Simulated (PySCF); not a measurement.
# CaP (quartet): what the fields show

```xyz
2

Ca    0.0000    0.0000   -1.2073
P     0.0000    0.0000    1.5577
```

Theory: PBE0/def2-TZVPP, non-relativistic Hamiltonian with scalar-relativistic core potentials where named, at a bond length of 2.765 Å (PySCF).

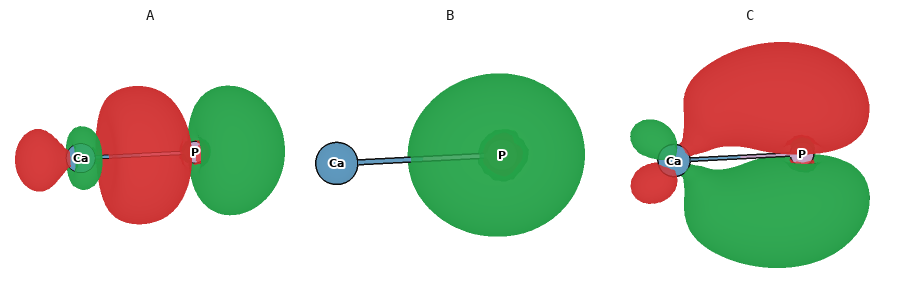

Figure 1. Three frontier β-spin orbitals, each drawn at the value that holds 80 % of its norm (green and red are the two phases), in no order; of a degenerate pair one member is drawn.

Label each orbital by symmetry, say whether it is occupied, and order them by energy.

Answer. Orbital B: σ, occupied in this spin, −12.83 eV; mainly on P (95 %).
Orbital A: σ, occupied in this spin, −5.43 eV; mainly on P (80 %).
Orbital C: π, empty in this spin, −2.45 eV; mainly on P (75 %).

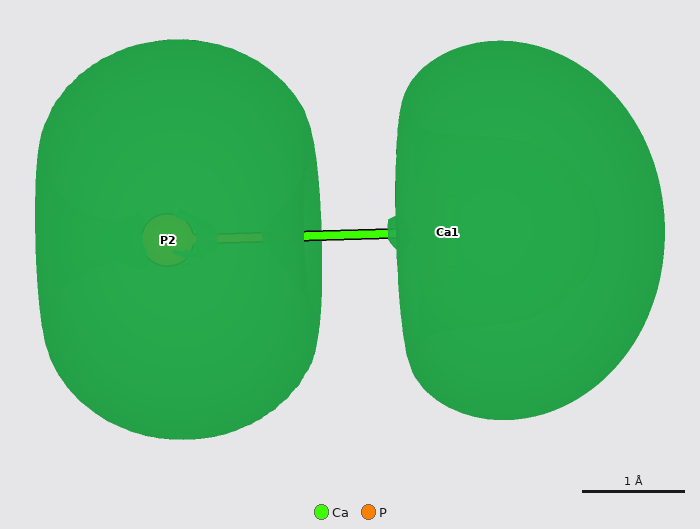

Figure 2. Isosurfaces of the spin density at +0.015 (green) and −0.015 e/Å³ (red), seen from one side.

Where is the unpaired spin?

Answer. The unpaired spin (3 electrons) lies mostly on P2 (about 1.9) and Ca1 (about 1.1), in electrons by Hirshfeld's partition.

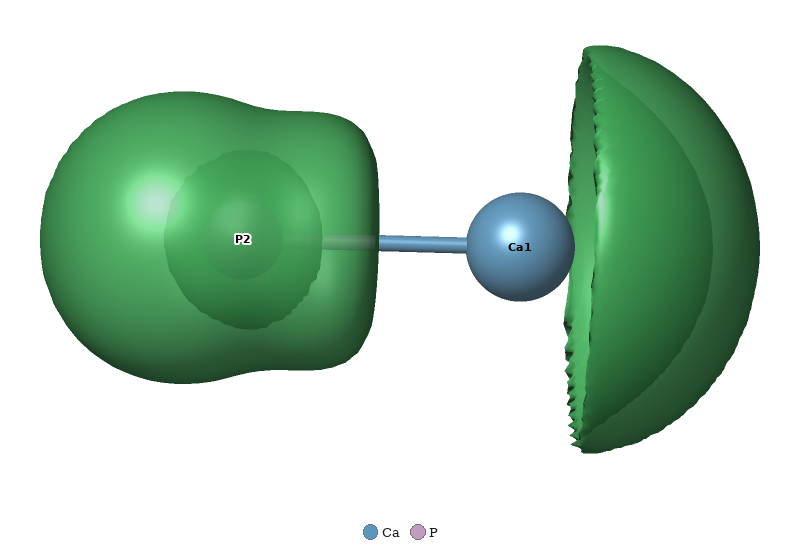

Figure 3. Isosurface of the electron localisation function at 0.75 (green), seen from one side. Only the valence region is drawn (cores and ρ < 0.01 e/Å³ removed).

Identify the bonds, lone pairs and shells in this picture.

Answer. The surface consists of one region wrapped around Ca (its valence shell) and one region wrapped around P (its valence shell). Along the contacts the grid gives the following. Ca–P (2.76 Å): the ELF peaks at about 0.95 in the valence shell of P, 1.0 Å from its nucleus, and is about 0.65 at the midpoint.
